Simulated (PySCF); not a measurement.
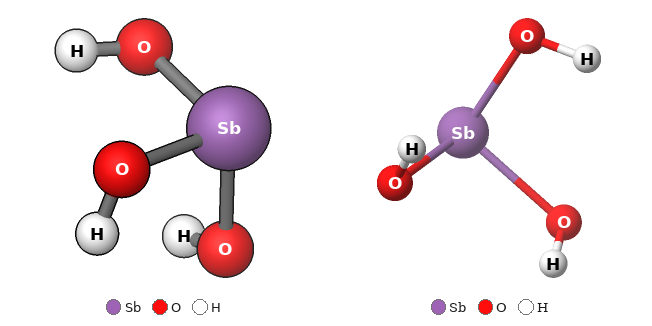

Two views of one molecule.

The computed structure is the end point of a PBE/def2-TZVP with core potentials optimisation.

> What is the molecular formula?

H₃O₃Sb, 7 atoms: 3 hydrogen, 3 oxygen and 1 antimony.

> Give a SMILES string for it.

[OH][Sb]([OH])[OH]

The parts below concern this one geometry. Atoms keep their numbers from picture to picture.

## Geometry

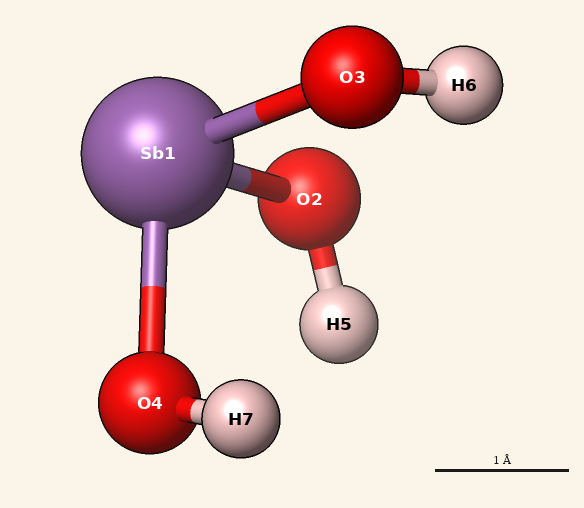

The atoms are numbered.

Estimate the angles O2–Sb1–O3, Sb1–O2–H5.

```tsv
angle	degrees
O2–Sb1–O3	96.1
Sb1–O2–H5	108.5
```

## Charges

The questions are on atomic polar tensor charges. Level of theory: RKS-based PBE, Sb def2-TZVP with ECP28, O def2-TZVP, H def2-TZVP; scalar-relativistic core potentials; density fitting (PySCF 2.14.0).

List the atomic polar tensor charges.

```json
{"atom": "Sb1", "value (e)": "1.48"}
{"atom": "O2", "value (e)": "−0.71"}
{"atom": "O3", "value (e)": "−0.71"}
{"atom": "O4", "value (e)": "−0.71"}
{"atom": "H5", "value (e)": "0.22"}
{"atom": "H6", "value (e)": "0.22"}
{"atom": "H7", "value (e)": "0.22"}
```

## Electronic properties

Level of theory: RKS-based PBE, Sb def2-TZVP with ECP28, O def2-TZVP, H def2-TZVP; scalar-relativistic core potentials; density fitting (PySCF 2.14.0).

Computed properties:

- dipole moment: 0.40 D
- HOMO energy (Kohn–Sham orbital): −6.66 eV
- LUMO energy (Kohn–Sham orbital): −1.57 eV
- HOMO–LUMO gap: 5.09 eV
- mean static polarisability: 50.1 bohr³
- ideal-gas entropy at 298 K (rigid rotor, harmonic): 334.6 J/(mol K)
- harmonic zero-point energy: 99.2 kJ/mol

## Bond orders

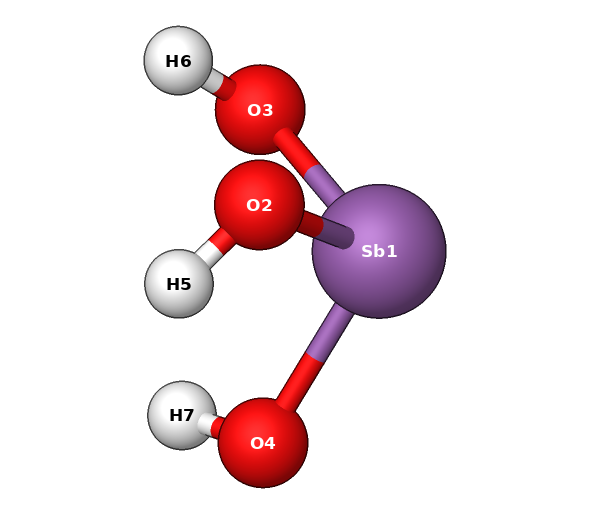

Every bond is drawn as one stick. Level of theory: PBE/def2-TZVP, core potentials on Sb (PySCF 2.14.0).

List the Mayer bond orders of Sb1–O2, O2–H5 (one bond of each equivalent set).

```json
{"bond": "Sb1–O2", "Mayer order": "0.97", "length (Å)": "1.988"}
{"bond": "O2–H5", "Mayer order": "0.88", "length (Å)": "0.976"}
```

Cost: the PySCF run behind this (7 atoms in its input) took 75 s (wall time) on 8 threads (processor not recorded).
